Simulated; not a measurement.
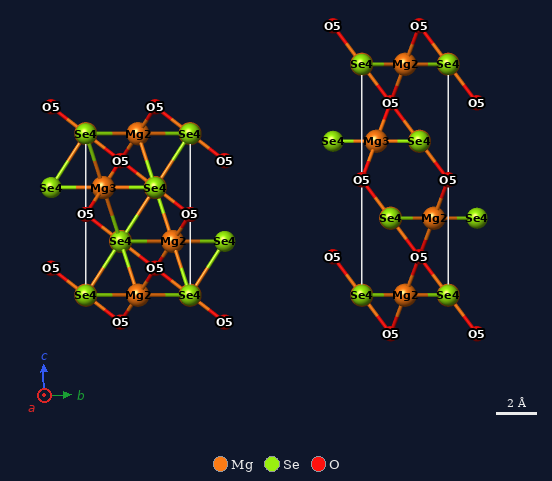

Two geometries of a crystal of Mg3SeO (a generated structure, set up in R-3m) (coarse preliminary run), drawn at one scale. One is the start of a relaxation, the other its converged end. A ball-and-stick model of the conventional cell (3 times the calculation's cell), seen along the a axis. Lengths and directions refer to the drawn axes.

Computed with DFT PBE, scalar-relativistic, plane waves, PAW. (plane-wave cutoff 420 eV; k-point mesh 6 × 6 × 6; occupations gaussian; smearing width 0.1 eV; no spin polarisation; cell and atoms relaxed; force threshold 0.04 eV/Å; at most 70 steps)

### Which one is relaxed?

The left one is the relaxed one. No atom moves by more than 0.005 Å relative to the cell. Cell: a = b 5.037 → 6.077 Å (+20.6 %), c 11.666 → 8.159 Å (−30.1 %). Volume +1.8 %. Near-neighbour distances that change, for instance: Mg–Se 4.152 → 3.236 Å, Mg–Mg 2.519 → 3.038 Å, Mg–Se 2.519 → 3.038 Å, Mg–O 2.428 → 2.220 Å. Among the angles between lasting bonds that change: Mg–O–Mg 62.5° → 86.4°, Mg–O–Mg 117.5° → 93.6°. The space group stays R-3m (No. 166). The energy falls by 774 meV per atom in 9 accepted moves (11 points after the start). All forces vanish by symmetry, so only the cell relaxes. The pressure goes from 14.93 to 0.01 GPa. The SCF was repeated twice at an unchanged geometry on a basis and grid sized afresh for the cell, which shifted the energy by 23.0 meV per atom at most.

Cost: the PBE cell relaxation behind this (5 atoms in its input) needed 2.1 min (wall time) on one thread of Intel Xeon at 2.5 GHz (Skylake/Cascade Lake), with a peak memory of 0.43 GiB. Command: `dft run input.yaml --threads 1 --pin off --max-ram 2560MiB --backend cpu --events-out ev --progress --plain --runs-dir out`. The host was shared, so the time is rough. The program was a development build.
